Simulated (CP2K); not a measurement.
**C4H2F4 (SMILES F/C=C(F)/C(F)=C\F): PM3**

Aim: the energy difference between two shapes of C4H2F4 at PM3, from 2 runs. 

The results are computed with CP2K 2026.2.

2 further runs of the same task are left out: 2 set aside as unsound or not needed.

## 1. The system as given

C4H2F4 has 10 atoms, charge 0, and is taken as a singlet. As SMILES, `F/C=C(F)/C(F)=C\F`. The shape is that of a GFN2-xTB optimisation. This is one conformer, not always the lowest.

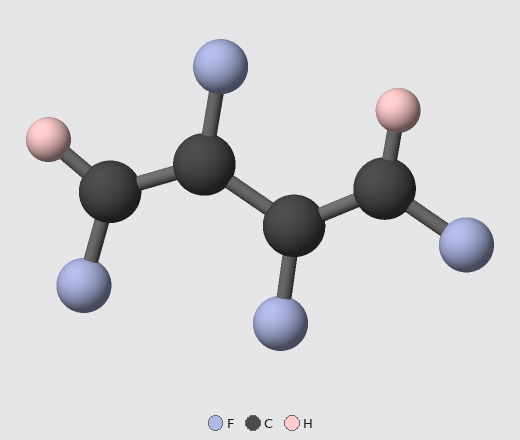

The structure, seen from a chosen angle (fluorine light blue, carbon dark grey, hydrogen pink).

## 2. A single-point energy at PM3

File gas.inp:

```
&GLOBAL
  PROJECT gas
  RUN_TYPE ENERGY
  PRINT_LEVEL MEDIUM
&END GLOBAL

&FORCE_EVAL
  METHOD QUICKSTEP
  &DFT
    ! Quickstep
    &QS
      METHOD PM3
      EPS_DEFAULT 1.0E-10
      &SE
        &COULOMB
          CUTOFF [angstrom] 50
          RC_RANGE [angstrom] 0
        &END COULOMB
        &EXCHANGE
          CUTOFF [angstrom] 50
          RC_RANGE [angstrom] 0
        &END EXCHANGE
      &END SE
    &END QS
    &POISSON
      PERIODIC NONE
      POISSON_SOLVER ANALYTIC
    &END POISSON
    &SCF
      SCF_GUESS ATOMIC
      EPS_SCF 1.0E-06
      MAX_SCF 40
      &OT
        MINIMIZER DIIS
        PRECONDITIONER FULL_SINGLE_INVERSE
      &END OT
      &OUTER_SCF
        EPS_SCF 1.0E-06
        MAX_SCF 10
      &END OUTER_SCF
    &END SCF
    &PRINT
      &MOMENTS
        PERIODIC F
        REFERENCE COM
        MAX_MOMENT 1
      &END MOMENTS
      &MO_CUBES
        NLUMO 3
        NHOMO -1
        WRITE_CUBE F
      &END MO_CUBES
      &HIRSHFELD OFF
      &END HIRSHFELD
    &END PRINT
  &END DFT
  &SUBSYS
    ! box in angstrom
    &CELL
      ABC 13.4 13.3 14.4
      PERIODIC NONE
    &END CELL
    &COORD
      UNIT bohr
      F     -3.3319084    -2.9182663     3.5431042
      C     -1.9753307    -0.9929755     2.6733955
      C     -0.7489741    -1.0747817     0.4674616
      F     -0.8195175    -3.1270999    -1.0103610
      C      0.7398278     1.0269150    -0.4907052
      F      0.7752035     3.0615075     1.0425619
      C      2.0464600     1.1966691    -2.6430843
      F      2.1711441    -0.6640687    -4.3149439
      H     -1.9549973     0.6293544     3.9080481
      H      3.0981115     2.8627650    -3.1754958
    &END COORD
    &TOPOLOGY
      &CENTER_COORDINATES
      &END CENTER_COORDINATES
    &END TOPOLOGY
  &END SUBSYS
&END FORCE_EVAL
```

Launch:

```console
$ OMP_NUM_THREADS=1 cp2k.psmp -i gas.inp -o gas.out
```

Log, shortened:

```text
CP2K| version string:                                       CP2K version 2026.2
[...]
 GLOBAL| Method name                                                        CP2K
[...]
 GLOBAL| Run type                                                         ENERGY
[...]
                             - Atoms:                                         10
[...]
                             - Spherical basis functions:                     34
[...]
 Number of electrons:                                                         46
[...]
     1 OT DIIS     0.80E-01    0.0     0.23488581       -75.0680640364 -7.51E+01
[...]
    16 OT DIIS     0.80E-01    0.0     0.00000067       -83.2232892026 -1.05E-10
  *** SCF run converged in    16 steps ***
  Core-core repulsion energy [eV]:                           4635.31237593661263
  Core Hamiltonian energy [eV]:                             -3825.41821058989080
  Two-electron integral energy [eV]:                        -6149.03006728694891
  Electronic energy [eV]:                                   -6899.93324423336526
  Total energy [eV]:                                        -2264.62086829675263
  Atomic reference energy [eV]:                              2258.57225496222145
  Heat of formation [kcal/mol]:                              -139.48434816893402
[...]
 SE_DIPOLE| Moment [Debye]         -0.69834647      -1.99918275      -0.34045328
 SE_DIPOLE| Derivative [a.u.]       0.00000000       0.00000000       0.00000000
 *** WARNING in qs_scf_post_se.F:140 :: Printing of MO cube files not ***
 *** implemented for Semi-Empirical method.                           ***
 ENERGY| Total FORCE_EVAL ( QS ) energy [hartree]            -83.223289202585562
[...]
```

It took 2.3 s on 1 thread of Intel Xeon Platinum 8259CL at 2.50GHz (Skylake/Cascade Lake), shared host; peak memory 0.18 GiB.

## 3. The distorted shape, same level

File qs.inp:

```
&GLOBAL
 PROJECT_NAME qs
 RUN_TYPE ENERGY
 PRINT_LEVEL MEDIUM
&END

&FORCE_EVAL
 METHOD QS
 &DFT
  &QS
   METHOD PM3
   EPS_DEFAULT 1.0E-10
   &SE
    &COULOMB
     CUTOFF [angstrom] 50
     RC_RANGE [angstrom] 0
    &END
    &EXCHANGE
     CUTOFF [angstrom] 50
     RC_RANGE [angstrom] 0
    &END
   &END
  &END
  &POISSON
   PERIODIC NONE
   POISSON_SOLVER ANALYTIC
  &END
  &SCF
   SCF_GUESS ATOMIC
   EPS_SCF 1.0E-06
   MAX_SCF 40
   &OT
    MINIMIZER DIIS
    PRECONDITIONER FULL_SINGLE_INVERSE
   &END
   &OUTER_SCF
    EPS_SCF 1.0E-06
    MAX_SCF 10
   &END
  &END
  &PRINT
   &MOMENTS
    PERIODIC F
    REFERENCE COM
    MAX_MOMENT 1
   &END
   &MO_CUBES
    NLUMO 3
    NHOMO -1
    WRITE_CUBE F
   &END
   &HIRSHFELD OFF
   &END
  &END
 &END
 &SUBSYS
  &CELL
   ABC 13.3 13.2 14.4
   PERIODIC NONE
  &END
  &COORD
   UNIT bohr
   F     -3.2244756    -2.8165990     3.5053758
   C     -2.1260855    -0.9107365     2.7186942
   C     -0.7742113    -1.1586119     0.4389758
   F     -0.8214942    -3.0527562    -1.0016588
   C      0.7738806     0.9307204    -0.5173106
   F      0.6733075     3.0460703     0.8130641
   C      2.0808266     1.2490995    -2.6977125
   F      2.0938921    -0.5524520    -4.3727242
   H     -1.8080541     0.4915423     4.0152031
   H      3.0378273     3.0087841    -3.0053996
  &END
  &TOPOLOGY
   &CENTER_COORDINATES
   &END
  &END
 &END
&END
```

Launch:

```console
$ OMP_NUM_THREADS=1 cp2k.psmp qs.inp > qs.out
```

Log, shortened:

```text
CP2K| version string:                                       CP2K version 2026.2
[...]
 GLOBAL| Method name                                                        CP2K
[...]
 GLOBAL| Run type                                                         ENERGY
[...]
                             - Atoms:                                         10
[...]
                             - Spherical basis functions:                     34
[...]
 Number of electrons:                                                         46
[...]
     1 OT DIIS     0.80E-01    0.0     0.23742070       -74.8634373255 -7.49E+01
[...]
    17 OT DIIS     0.80E-01    0.0     0.00000038       -83.1850066486 -2.08E-10
  *** SCF run converged in    17 steps ***
  Core-core repulsion energy [eV]:                           4680.25251980242228
  Core Hamiltonian energy [eV]:                             -3825.31028915441311
  Two-electron integral energy [eV]:                        -6237.04275534886256
  Electronic energy [eV]:                                   -6943.83166682884439
  Total energy [eV]:                                        -2263.57914702642211
  Atomic reference energy [eV]:                              2258.57225496222145
  Heat of formation [kcal/mol]:                              -115.46168308366165
[...]
 SE_DIPOLE| Moment [Debye]         -0.57539146      -1.50168139      -0.59446914
 SE_DIPOLE| Derivative [a.u.]       0.00000000       0.00000000       0.00000000
 *** WARNING in qs_scf_post_se.F:140 :: Printing of MO cube files not ***
 *** implemented for Semi-Empirical method.                           ***
 ENERGY| Total FORCE_EVAL ( QS ) energy [hartree]            -83.185006648643366
[...]
```

It took 2.4 s on 1 thread of Intel Xeon Platinum 8259CL at 2.50GHz (Skylake/Cascade Lake), shared host; peak memory 0.19 GiB.

## 4. Outcome

At PM3:

| quantity | value |
| --- | --- |
| first shape: total energy | -83.22329 Eh |
| first shape: dipole moment | 2.14 D |
| first shape: heat of formation | -139.5 kcal/mol |
| distorted shape: total energy | -83.18501 Eh |
| distorted shape: dipole moment | 1.71 D |
| distorted shape: heat of formation | -115.5 kcal/mol |
| energy change with the atoms displaced | 1.042 eV |

With the atoms displaced the energy rises by 1.04 eV (101 kJ/mol). The first shape isn't relaxed at this level, so the change isn't measured from a minimum.
